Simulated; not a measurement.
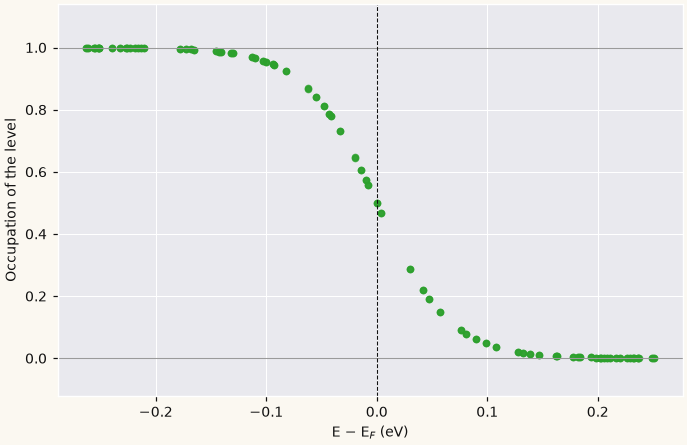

Occupations of the one-electron levels of the k mesh against their energy, from a run on CeCr₂Si₂C, space group P1 (No. 1), 6 atoms in the cell, with the program.

Name the smearing function and its width.

Answer. Fermi-Dirac smearing with a width of 0.033 eV. The occupations stay between 0 and 1 and have long exponential tails; the slope at the Fermi level is 1/(4 × width).

Cost: the run behind this (6 atoms in its input) needed 3.7 min on one thread of Arm Neoverse V2, with a peak memory of 0.66 GiB. The host was shared with other jobs. The program was a development build.
